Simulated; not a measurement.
# armchair WS2 nanoribbon (N = 8, bare edges): bands under strain

What gap, if any, does the armchair WS2 nanoribbon (N = 8, bare edges) have, and how does it change under strain?

Main program and level: unnamed code; DFT PBE, plane waves, PAW; relaxation of a wire's period, in the first sound run; inputs show where later runs differ.

## 1. The structure

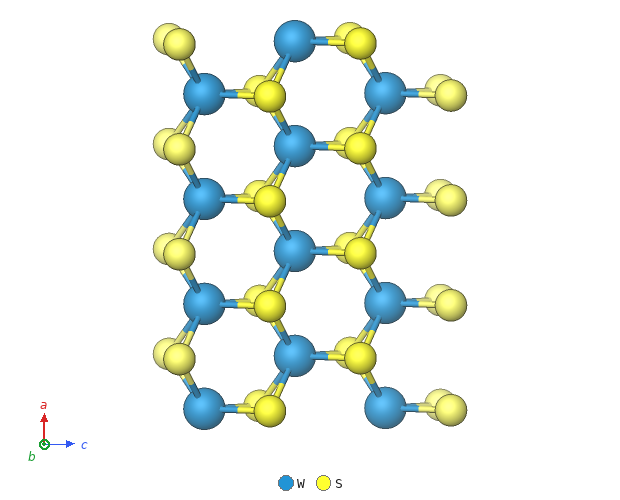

The starting structure, seen from the side, with the c axis across the page (tungsten blue, sulfur yellow). Some periodic images of atoms are drawn too.

The cell holds 24 atoms: 8 W and 16 S. Cell: a = 18.130 Å, b = 10.140 Å, c = 5.508 Å, α = 90.0°, β = 90.0°, γ = 90.0°. Vacuum lies along a and b. The structure's axis is c.

## 2. The relaxed wire

Band widths follow the bond lengths, so the wire is relaxed first. The atoms and the third cell vector are free; the box across stays fixed as vacuum. Moments are seeded so that a magnetic state can form if it lies lower. A Fermi-Dirac smearing is set since the result may be a metal. The pressure printed is a third of the stress's trace over the whole box, vacuum included; only the stress along the axis is relaxed.

input.yaml reads:

```yaml
crystal:
  lattice:
    - [18.13, 0.0, 0.0]
    - [0.0, 10.14, 0.0]
    - [0.0, 0.0, 5.5079215681]
  atoms:
    - { symbol: W, position: [0.193050193, 0.5, 0.0], spin: 0.3 }
    - { symbol: W, position: [0.368450083, 0.5, 0.0] }
    - { symbol: W, position: [0.543849972, 0.5, 0.0] }
    - { symbol: W, position: [0.719249862, 0.5, 0.0] }
    - { symbol: S, position: [0.193050193, 0.654832347, 0.333333333] }
    - { symbol: S, position: [0.193050193, 0.345167653, 0.333333333] }
    - { symbol: S, position: [0.368450083, 0.654832347, 0.333333333] }
    - { symbol: S, position: [0.368450083, 0.345167653, 0.333333333] }
    - { symbol: S, position: [0.543849972, 0.654832347, 0.333333333] }
    - { symbol: S, position: [0.543849972, 0.345167653, 0.333333333] }
    - { symbol: S, position: [0.719249862, 0.654832347, 0.333333333] }
    - { symbol: S, position: [0.719249862, 0.345167653, 0.333333333] }
    - { symbol: W, position: [0.280750138, 0.5, 0.5] }
    - { symbol: W, position: [0.456150028, 0.5, 0.5] }
    - { symbol: W, position: [0.631549917, 0.5, 0.5] }
    - { symbol: W, position: [0.806949807, 0.5, 0.5], spin: 0.3 }
    - { symbol: S, position: [0.280750138, 0.654832347, 0.833333333] }
    - { symbol: S, position: [0.280750138, 0.345167653, 0.833333333] }
    - { symbol: S, position: [0.456150028, 0.654832347, 0.833333333] }
    - { symbol: S, position: [0.456150028, 0.345167653, 0.833333333] }
    - { symbol: S, position: [0.631549917, 0.654832347, 0.833333333] }
    - { symbol: S, position: [0.631549917, 0.345167653, 0.833333333] }
    - { symbol: S, position: [0.806949807, 0.654832347, 0.833333333] }
    - { symbol: S, position: [0.806949807, 0.345167653, 0.833333333] }
magnetization:
  spin_polarized: true
kpoints:
  mp_grid: { grid: [1, 1, 15] }
scf:
  occupations: { method: fermi_dirac, width: 0.05 }
hamiltonian:
  xc: pbe
relax:
  cell: { fix: [a, b, alpha, beta, gamma] }
  max_steps: 45
  f_tol: 0.03
```

Command:

```console
dft run input.yaml --threads 4 --pin off --max-ram 16384MiB --backend cpu --events-out ev --progress --plain --runs-dir out
```

Numbers of over 12 decimals in the logs are rounded to 6 here.

Log:

```text
Engine: dft, x86_64-unknown-linux-gnu
Pseudopotentials: kind: paw
Pseudopotential: W, paw, valence charge 14, recommended cutoff 420 eV (normal), W.paw
Pseudopotential: S, paw, valence charge 6, recommended cutoff 420 eV (normal), S.paw
Functional definition: PBE
  parameter kappa = 0.804
  parameter beta = 0.066725
  exchange = pbe_x(kappa = kappa, mu = beta*pi^2/3)
  correlation = pbe_c(beta = beta)
Crystal: 24 atoms, lattice volume = 1012.566 Å³
Basis set: ecut = 420 eV, 19807 PW (Γ), exchange–correlation on 250×144×80 points (8 copies of the dense FFT grid, shifted against one another)
Bands: 129, of which v1, the nominal top of the filled ones, is band 104 counted from 1 (103 counted from 0)
Symmetry: 4 space group operations
Space group: Pmc21 (ITA 26), of the structure as read, at distance tolerance 1.0e-4 Å
Magnetic group: BNS 26.66 (UNI 164), of the structure as read, at distance tolerance 1.0e-4 Å
k-points: 8 of 15 (time reversal used)
Non-local potential: W, projectors of the file, l = 0: 3, l = 1: 2, l = 2: 2, l = 3: 1
Non-local potential: S, projectors of the file, l = 0: 2, l = 1: 2, l = 2: 2
PAW form: soft (Blöchl's): semilocal exchange-correlation on the pseudo side does not see the compensation charge
PAW one-centre angular grid: W, 590 points (default); XC on 64 Gauss nodes
PAW one-centre angular grid: S, 110 points (default); XC on 64 Gauss nodes
Initial density: superposition of atomic densities (neutral atoms: chi_scale 0, normalization atom)
Starting moments: Σ|m| = 0.6 μB on 2 of 24 sites
Initial wavefunctions: pseudopotential atomic-orbital guess
Functional: x = pbe(κ = 0.804, μ = 0.219515), c = pbe(β = 0.066725)
SCF iter   1: F=—  HF=-97527.531864 eV  |F-HF|=—  |Δ(HF+E_count)|=         —  Δρ=1.79e-2 (↑1.79e-2 ↓1.73e-2)  dr2=2.27e1  dr2_m=1.13e-2  M=0.023 μB ∫|m|=0.508 μB  β_m=0.30  ethr=3.10e-3  ⟨swp⟩=8.1  Hψ=9543  notcnv=0
Mixer restart at iter 1: flushing history
preconditioner: auto → Resta (q_TF=auto, 2.096 Å⁻¹)  ε∞=3.9  [insulator: Δε(μ)=0.276 eV  Ē_g=8.169 eV  σ=0.050 eV  W_gap=0.88  n_scr=148 (ndim 8)  ℏωp=14.0 eV  f_vac=0.484  D(μ)=0.51/eV (n_scr^D=0)  ε∞_Penn≈3.9  vacuum switching on, ρ_ref=4.8e-3 e/Å³]
spin=Collinear: Resta preconditioning applied to the charge; magnetization (m = ρ↑ − ρ↓) channel mixes plain (no charge-response kernel on spin).
SCF iter   2: F=—  HF=-97523.391516 eV  |F-HF|=—  |Δ(HF+E_count)|=    4.14e0  Δρ=1.06e-2 (↑1.06e-2 ↓1.05e-2)  dr2=6.70e0  dr2_m=5.15e-3  M=0.054 μB ∫|m|=0.483 μB  β_m=0.45  ethr=3.10e-3  ⟨swp⟩=3.0  Hψ=3496  notcnv=0  defer=204
SCF iter   3: F=—  HF=-97521.808337 eV  |F-HF|=—  |Δ(HF+E_count)|=    1.58e0  Δρ=4.34e-3 (↑4.15e-3 ↓4.34e-3)  dr2=7.86e-1  dr2_m=1.20e-3  M=0.109 μB ∫|m|=0.415 μB  β_m=0.59  ethr=3.10e-3  ⟨swp⟩=2.6  Hψ=3238  notcnv=0  defer=210
SCF iter   4: F=—  HF=-97521.923022 eV  |F-HF|=—  |Δ(HF+E_count)|=   1.15e-1  Δρ=1.74e-3 (↑1.74e-3 ↓1.66e-3)  dr2=3.00e-1  dr2_m=4.74e-4  M=0.082 μB ∫|m|=0.349 μB  β_m=0.55  ethr=3.78e-4  ⟨swp⟩=3.0  Hψ=3355  notcnv=0  defer=210
SCF iter   5: F=—  HF=-97521.902476 eV  |F-HF|=—  |Δ(HF+E_count)|=         —  Δρ=9.41e-4 (↑8.69e-4 ↓9.41e-4)  dr2=5.38e-2  dr2_m=1.19e-3  M=0.061 μB ∫|m|=0.236 μB  β_m=0.55  ethr=1.44e-4  ⟨swp⟩=2.4  Hψ=2993  notcnv=0  defer=210
SCF iter   6: F=—  HF=-97521.902123 eV  |F-HF|=—  |Δ(HF+E_count)|=   3.53e-4  Δρ=4.48e-4 (↑4.48e-4 ↓4.05e-4)  dr2=1.19e-2  dr2_m=4.70e-4  M=0.048 μB ∫|m|=0.193 μB  β_m=0.57  ethr=2.59e-5  ⟨swp⟩=2.0  Hψ=3183  notcnv=0  defer=210
SCF iter   7: F=—  HF=-97521.902890 eV  |F-HF|=—  |Δ(HF+E_count)|=   7.67e-4  Δρ=2.90e-4 (↑2.77e-4 ↓2.90e-4)  dr2=4.99e-3  dr2_m=2.67e-4  M=0.043 μB ∫|m|=0.165 μB  β_m=0.64  ethr=5.70e-6  ⟨swp⟩=2.0  Hψ=3051  notcnv=0  defer=210
SCF iter   8: F=—  HF=-97521.903553 eV  |F-HF|=—  |Δ(HF+E_count)|=   6.63e-4  Δρ=1.72e-4 (↑1.50e-4 ↓1.72e-4)  dr2=2.14e-3  dr2_m=1.07e-4  M=0.033 μB ∫|m|=0.124 μB  β_m=0.57  ethr=2.40e-6  ⟨swp⟩=2.0  Hψ=2644  notcnv=0  defer=210
SCF iter   9: F=—  HF=-97521.903524 eV  |F-HF|=—  |Δ(HF+E_count)|=   2.93e-5  Δρ=9.96e-5 (↑9.96e-5 ↓6.51e-5)  dr2=1.84e-4  dr2_m=5.01e-5  M=0.027 μB ∫|m|=0.100 μB  β_m=0.62  ethr=1.03e-6  ⟨swp⟩=2.1  Hψ=2701  notcnv=0  defer=210
SCF iter  10: F=—  HF=-97521.903627 eV  |F-HF|=—  |Δ(HF+E_count)|=   1.03e-4  Δρ=5.69e-5 (↑5.41e-5 ↓5.69e-5)  dr2=3.27e-5  dr2_m=2.56e-5  M=0.021 μB ∫|m|=0.074 μB  β_m=0.81  ethr=8.85e-8  ⟨swp⟩=2.0  Hψ=3713  notcnv=0  defer=210
SCF iter  11: F=—  HF=-97521.903696 eV  |F-HF|=—  |Δ(HF+E_count)|=   6.88e-5  Δρ=5.07e-5 (↑4.57e-5 ↓5.07e-5)  dr2=1.17e-4  dr2_m=1.30e-5  M=0.015 μB ∫|m|=0.054 μB  β_m=0.81  ethr=1.57e-8  ⟨swp⟩=2.8  Hψ=3868  notcnv=0  defer=210
SCF iter  12: F=—  HF=-97521.903716 eV  |F-HF|=—  |Δ(HF+E_count)|=   1.99e-5  Δρ=3.56e-5 (↑3.56e-5 ↓2.01e-5)  dr2=2.00e-5  dr2_m=6.01e-6  M=0.011 μB ∫|m|=0.037 μB  β_m=0.80  ethr=1.57e-8  ⟨swp⟩=2.6  Hψ=3770  notcnv=0  defer=210
SCF iter  13: F=—  HF=-97521.903740 eV  |F-HF|=—  |Δ(HF+E_count)|=   2.37e-5  Δρ=1.74e-5 (↑1.74e-5 ↓1.39e-5)  dr2=5.64e-6  dr2_m=1.72e-6  M=0.006 μB ∫|m|=0.020 μB  β_m=0.80  ethr=9.61e-9  ⟨swp⟩=2.9  Hψ=3818  notcnv=0  defer=210
SCF iter  14: F=—  HF=-97521.903747 eV  |F-HF|=—  |Δ(HF+E_count)|=   7.43e-6  Δρ=8.32e-6 (↑7.75e-6 ↓8.32e-6)  dr2=2.95e-6  dr2_m=3.07e-7  M=0.002 μB ∫|m|=0.008 μB  β_m=0.77  ethr=2.71e-9  ⟨swp⟩=3.0  Hψ=4235  notcnv=0  defer=210
SCF iter  15: F=—  HF=-97521.903748 eV  |F-HF|=—  |Δ(HF+E_count)|=   1.11e-6  Δρ=3.80e-6 (↑3.62e-6 ↓3.80e-6)  dr2=4.85e-7  dr2_m=7.77e-8  M=0.001 μB ∫|m|=0.004 μB  β_m=0.81  ethr=1.42e-9  ⟨swp⟩=2.0  Hψ=3653  notcnv=0  defer=210
SCF iter  16: F=—  HF=-97521.903749 eV  |F-HF|=—  |Δ(HF+E_count)|=   4.62e-7  Δρ=3.28e-6 (↑3.28e-6 ↓3.14e-6)  dr2=1.17e-6  dr2_m=1.93e-8  M=0.000 μB ∫|m|=0.002 μB  β_m=0.61  ethr=2.33e-10  ⟨swp⟩=3.0  Hψ=3981  notcnv=0  defer=210
SCF iter  17: F=—  HF=-97521.903749 eV  |F-HF|=—  |Δ(HF+E_count)|=   6.16e-8  Δρ=1.13e-6 (↑1.13e-6 ↓1.08e-6)  dr2=2.31e-8  dr2_m=8.45e-9  M=0.000 μB ∫|m|=0.001 μB  β_m=0.81  ethr=2.33e-10  ⟨swp⟩=2.0  Hψ=3430  notcnv=0  defer=210
SCF iter  18: F=—  HF=-97521.903749 eV  |F-HF|=—  |Δ(HF+E_count)|=   3.75e-8  Δρ=7.07e-7 (↑5.86e-7 ↓7.07e-7)  dr2=2.30e-8  dr2_m=2.55e-9  M=0.000 μB ∫|m|=0.000 μB  β_m=0.90  ethr=1.11e-11  ⟨swp⟩=2.9  Hψ=3873  notcnv=0  defer=210
SCF iter  19: F=—  HF=-97521.903749 eV  |F-HF|=—  |Δ(HF+E_count)|=   8.35e-9  Δρ=3.90e-7 (↑3.90e-7 ↓3.08e-7)  dr2=3.45e-9  dr2_m=9.58e-10  M=0.000 μB ∫|m|=0.000 μB  β_m=0.95  ethr=1.10e-11  ⟨swp⟩=2.0  Hψ=3629  notcnv=0  defer=210
[...]
SCF iter   2: F=—  HF=-97523.165118 eV  |F-HF|=—  |Δ(HF+E_count)|=   4.02e-4  Δρ=1.46e-6 (↑1.46e-6 ↓1.46e-6)  dr2=4.46e-8  dr2_m=1.16e-11  M=-0.000 μB ∫|m|=0.000 μB  β_m=0.52  ethr=4.76e-11  ⟨swp⟩=4.1  Hψ=5906  notcnv=0
SCF iter   3: F=—  HF=-97523.165118 eV  |F-HF|=—  |Δ(HF+E_count)|=   1.30e-8  Δρ=8.78e-7 (↑8.67e-7 ↓8.78e-7)  dr2=2.52e-8  dr2_m=6.96e-12  M=-0.000 μB ∫|m|=0.000 μB  β_m=0.49  ethr=2.14e-11  ⟨swp⟩=2.0  Hψ=2918  notcnv=0
SCF iter   4: F=—  HF=-97523.165118 eV  |F-HF|=—  |Δ(HF+E_count)|=   6.97e-9  Δρ=2.23e-7 (↑2.09e-7 ↓2.23e-7)  dr2=2.48e-9  dr2_m=3.02e-12  M=-0.000 μB ∫|m|=0.000 μB  β_m=0.64  ethr=1.21e-11  ⟨swp⟩=2.0  Hψ=2718  notcnv=0
SCF iter   5: F=—  HF=-97523.165118 eV  |F-HF|=—  |Δ(HF+E_count)|=   1.41e-9  Δρ=1.01e-7 (↑9.92e-8 ↓1.01e-7)  dr2=9.28e-10  dr2_m=9.71e-13  M=-0.000 μB ∫|m|=0.000 μB  β_m=0.62  ethr=1.19e-12  ⟨swp⟩=2.2  Hψ=3430  notcnv=0
SCF iter   6: F=—  HF=-97523.165118 eV  |F-HF|=—  |Δ(HF+E_count)|=  2.18e-10  Δρ=4.14e-8 (↑4.14e-8 ↓4.07e-8)  dr2=1.09e-10  dr2_m=3.84e-13  M=-0.000 μB ∫|m|=0.000 μB  β_m=0.64  ethr=1.00e-12  ⟨swp⟩=2.0  Hψ=2650  notcnv=0
SCF iter   7: F=—  HF=-97523.165118 eV  |F-HF|=—  |Δ(HF+E_count)|=  7.28e-11  Δρ=5.27e-8 (↑5.27e-8 ↓4.62e-8)  dr2=2.93e-10  dr2_m=1.66e-13  M=-0.000 μB ∫|m|=0.000 μB  β_m=0.61  ethr=1.00e-12  ⟨swp⟩=1.0  Hψ=2064  notcnv=0
SCF iter   8: F=-97523.165118 eV  HF=-97523.165118 eV  |F-HF|=1.16e-10  |Δ(HF+E_count)|=  1.46e-11  Δρ=2.83e-8 (↑2.83e-8 ↓2.37e-8)  dr2=8.95e-11  dr2_m=9.75e-14  M=-0.000 μB ∫|m|=0.000 μB  ethr=1.00e-12  ⟨swp⟩=2.1  Hψ=5341  notcnv=0
the starting moments were not kept: the SCF closed with an absolute magnetisation of 2.2e-6 μB, where they sum to 0.6 μB in size (2 sites). That is at most 0.1 of that sum. Measured as dr2_m measures the in/out step, that magnetisation stands 1.7e-13 eV from none, at or under the dr2_threshold of 2.4e-10 eV: it is no larger than a step whose dr2_m would equal this threshold.
SCF 7 converged in 8 iterations: F = -97523.165118 eV  dr2 = 8.95e-11
relax step   7: F+E_penalty+E_count = -97523.16511802 eV  Δ(F+E_penalty+E_count) = +4.093e-4 eV  max|allowed force component| = 2.859e-2 eV/Å  Δτ_max = 0.0000 Å  P = +0.035 GPa  Ω = 1006.660 Å³  fix = [a, b, alpha, beta, gamma]  reactions: a -0.000, b +0.062 GPa  stress off target by 4.45e-2 GPa on what of the cell is left free  SCF on the basis re-selected at this cell (its energy is not comparable with the rows above)  (8 SCF iters)
basis re-selected at this cell: Δ(F+E_penalty+E_count) = +4.093e-4 eV, ΔP = +0.000 GPa vs the last step (what re-selecting the basis moved, of the pressure what is left beyond the Pulay correction that the steps carried, after the strain that the cell walked since its last selection, with what the two solves' SCF thresholds leave and, on support functions, any second-order correction that the steps lacked; it is no m [...]
SCF converged after 8 iterations
Magnetization: -0.0000 μB (104.0000 up, 104.0000 down)
Absolute magnetization: 0.0000 μB (∫|ρ↑−ρ↓|, with the PAW one-centre terms)
Spin contamination: 0.0000 ħ² per cell (⟨S²⟩ above its minimum at these occupations)
Per-site moments (μB) at R_I (Å): [(-2.1758411079963282e-7, 0.941442), (7.751362413329281e-8, 0.997035), (-1.582254296732009e-8, 0.994617), (1.6834050475344829e-7, 0.980146), (2.809032304315674e-8, 0.941442), (2.809032298139576e-8, 0.941442), (-1.2850773639437084e-8, 0.999627), (-1.2850773619004055e-8, 0.999627), (1.657369708384624e-9, 0.994617), (1.6573697901194343e-9, 0.994617), (-2.94234768369106e-9, 0.980146), (- [...]
Free energy (F): -97523.165118 eV
Harris-Foulkes:  -97523.165118 eV  (|F-HF|=1.16e-10)
Internal energy: -97523.160693 eV  (E = F + TS)
E sigma→0 (E₀):  -97523.162906 eV
Entropy (-TS):   -0.004425 eV (-0.184 meV/atom)
Fermi energy:    1.921904 eV
--- Per-component energies (eV) ---
  E_band       = -3459.185445
  E_kinetic    = 5309.719611
  E_local      = -57222.648504  (includes V_loc(G=0)·N_el)
  E_nonlocal   = 461.639258
  E_hartree    = 26187.495159
  E_xc         = -3684.510491
  E_vxc        = -3302.553667  (∫ρ·V_xc dr)
  E_paw        = -78104.864645  (= ΣΔE_a)
  E_vpaw       = -1080.332273  (= ΣTr[D̂ρ^β])
  E_aug_tail   = -0.000465  (compensation charges beyond the density's cutoff)
  E_ewald      = 9530.009384
  E_smearing   = -0.004425  (= −TS)
  E_closure    = -0.000000  (closes the sum)
  Σ components = -97523.165118   (vs F -97523.165118, Δ=0.00e0)
--- Forces (eV/Å), atoms counted from 1 ---
  atom   1  W      0.01325629     0.00000000    -0.02783655
  atom   2  W     -0.02045494     0.00000000    -0.01387898
  atom   3  W     -0.00052057     0.00000000    -0.00396725
  atom   4  W     -0.02858908     0.00000000     0.02572206
  atom   5  S     -0.01411672     0.01919406     0.00742429
  atom   6  S     -0.01411672    -0.01919406     0.00742429
  atom   7  S      0.00755947     0.00034396    -0.00752376
  atom   8  S      0.00755947    -0.00034396    -0.00752376
  atom   9  S     -0.00117101    -0.00089205    -0.00179107
  atom  10  S     -0.00117101     0.00089205    -0.00179107
  atom  11  S      0.00464190    -0.00088412     0.01186989
  atom  12  S      0.00464190     0.00088412     0.01186989
  atom  13  W      0.02858908     0.00000000     0.02572206
  atom  14  W      0.00052057     0.00000000    -0.00396725
  atom  15  W      0.02045494     0.00000000    -0.01387898
  atom  16  W     -0.01325629     0.00000000    -0.02783655
  atom  17  S     -0.00464190    -0.00088412     0.01186989
  atom  18  S     -0.00464190     0.00088412     0.01186989
  atom  19  S      0.00117101    -0.00089205    -0.00179107
  atom  20  S      0.00117101     0.00089205    -0.00179107
  atom  21  S     -0.00755947     0.00034396    -0.00752376
  atom  22  S     -0.00755947    -0.00034396    -0.00752376
  atom  23  S      0.01411672     0.01919406     0.00742429
  atom  24  S      0.01411672    -0.01919406     0.00742429
  max |Σ_I F_I| component: 4.01e-6 eV/Å
--- Stress (GPa, compression-positive) ---
       -0.000015       0.000000       0.000000
        0.000000       0.061502       0.000000
        0.000000       0.000000       0.044505
  P = ⅓ Tr σ = 0.0353 GPa (0.353 kbar)
--- Relaxed structure (6 steps of the walk, 6 accepted, 1 SCFs on fresh bases) ---
  F+E_penalty+E_count = -97523.16511802 eV   max|allowed force component| = 2.859e-2 eV/Å   (the final SCF, on the basis selected at the relaxed cell)
  cell:  # Å, volume = 1006.6596 Å³
    - [18.13, 0.0, 0.0]
    - [0.0, 10.14, 0.0]
    - [0.0, 0.0, 5.475791]
  atoms:
    - { symbol: W, position: [0.206791, 0.5, 0.031575] }
    - { symbol: W, position: [0.367852, 0.5, -0.0082772] }
    - { symbol: W, position: [0.543935, 0.5, 0.00161812] }
    - { symbol: W, position: [0.725851, 0.5, 0.010622] }
    - { symbol: S, position: [0.186374, 0.656960, 0.322550] }
    - { symbol: S, position: [0.186374, 0.343040, 0.322550] }
    - { symbol: S, position: [0.365549, 0.651108, 0.334502] }
    - { symbol: S, position: [0.365549, 0.348892, 0.334502] }
    - { symbol: S, position: [0.543202, 0.655853, 0.334180] }
    - { symbol: S, position: [0.543202, 0.344147, 0.334180] }
    - { symbol: S, position: [0.718264, 0.661330, 0.324332] }
    - { symbol: S, position: [0.718264, 0.338670, 0.324332] }
    - { symbol: W, position: [0.274149, 0.5, 0.510622] }
    - { symbol: W, position: [0.456065, 0.5, 0.501618] }
    - { symbol: W, position: [0.632148, 0.5, 0.491723] }
    - { symbol: W, position: [0.793209, 0.5, 0.531575] }
    - { symbol: S, position: [0.281736, 0.661330, 0.824332] }
    - { symbol: S, position: [0.281736, 0.338670, 0.824332] }
    - { symbol: S, position: [0.456798, 0.655853, 0.834180] }
    - { symbol: S, position: [0.456798, 0.344147, 0.834180] }
    - { symbol: S, position: [0.634451, 0.651108, 0.834502] }
    - { symbol: S, position: [0.634451, 0.348892, 0.834502] }
    - { symbol: S, position: [0.813626, 0.656960, 0.822550] }
    - { symbol: S, position: [0.813626, 0.343040, 0.822550] }
```

Run time: 8.4 min. Hardware: 4 threads of Intel Xeon Platinum 8488C (Sapphire Rapids), shared host; peak memory 3.4 GiB.

Relaxation path:

```
step  energy less that of the first step (eV)  largest force component (eV/Å)  pressure (GPa)  volume (Å³)
   1                                   0.0000                          2.3830           -1.00      1012.57
   2                                  -1.0219                          0.6586            0.25      1004.18
   3                                  -1.2316                          0.2405            0.14      1007.67
   4                                  -1.2520                          0.1184            0.06      1006.03
   5                                  -1.2587                          0.0939           -0.02      1007.40
   6                                  -1.2618                          0.0286            0.04      1006.66
  7*                                  -1.2614                          0.0286            0.04      1006.66
```

Relaxation steps marked * repeat the geometry before them on a plane-wave basis chosen anew for their cell, so energy and pressure can jump there.

The run keeps the 4 symmetry operations that it works with, so distortions that break them were not tested.

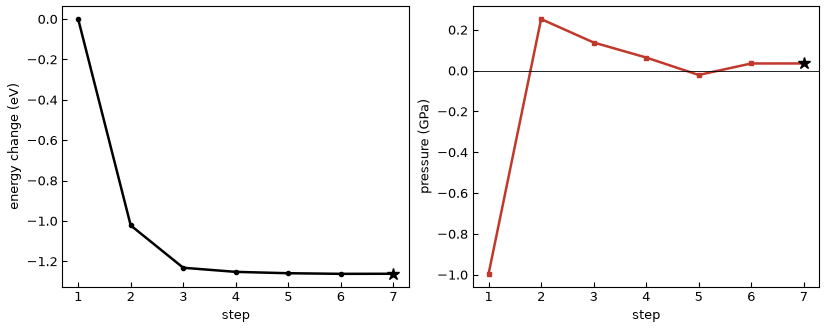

Energy and pressure along the relaxation. Stars mark steps on a basis chosen anew.

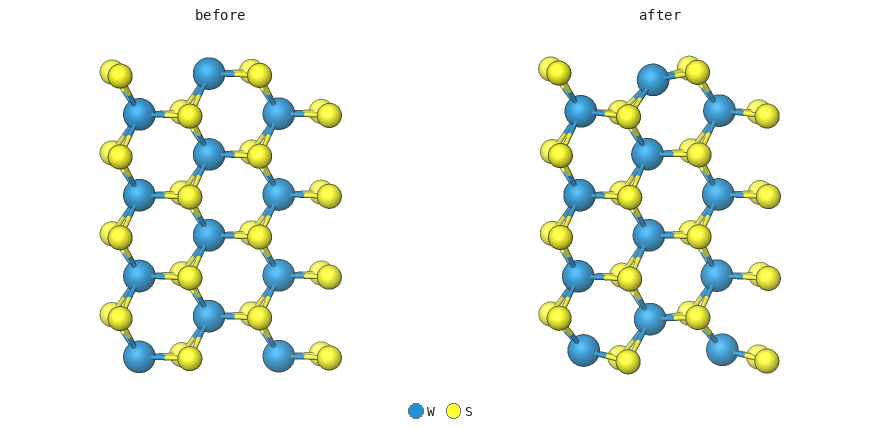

The structure before and after the relaxation, drawn at the same scale.

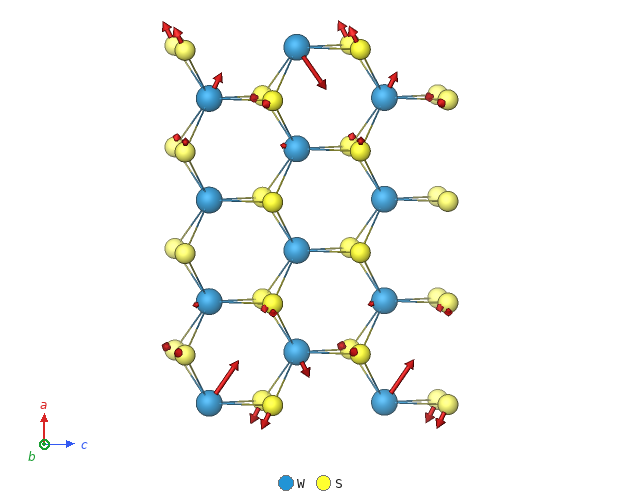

Displacements in the relaxation, exaggerated, measured against the changing cell; the longest in the cell stands for 0.30 Å. Some periodic images of atoms are drawn too.

```
cell as run  before  after  change
      c (Å)   5.508  5.476  -0.6 %
```

The atoms that moved most (Å, along periodic axes as changes of fractional coordinates times the final cell, across vacuum about the mean position):

```
atom      dx      dy      dz  length
  W1   0.249   0.000   0.173   0.303
 W16  -0.249   0.000   0.173   0.303
  S5  -0.121   0.022  -0.059   0.136
  S6  -0.121  -0.022  -0.059   0.136
 S23   0.121   0.022  -0.059   0.136
 S24   0.121  -0.022  -0.059   0.136
 W13  -0.120   0.000   0.058   0.133
  W4   0.120   0.000   0.058   0.133
```

Numbers from this step:

```yaml
energy_at_zero_smearing: -97523.1629 eV
cell_length_along_the_wire: 5.476 Å
```

The cell's length comes to 5.476 Å with no moment.

(Continued in part 2 of 3.)

[Logs are printed without paths, hosts, clocks, repeated set-up lines and the standing remarks that a program may print on its own settings, such as how far it seeks lower states.]

[Hosts, paths, dates, database ids (printed as entryN), source tags and the programs' standing remarks are cut or masked in the printed files.]
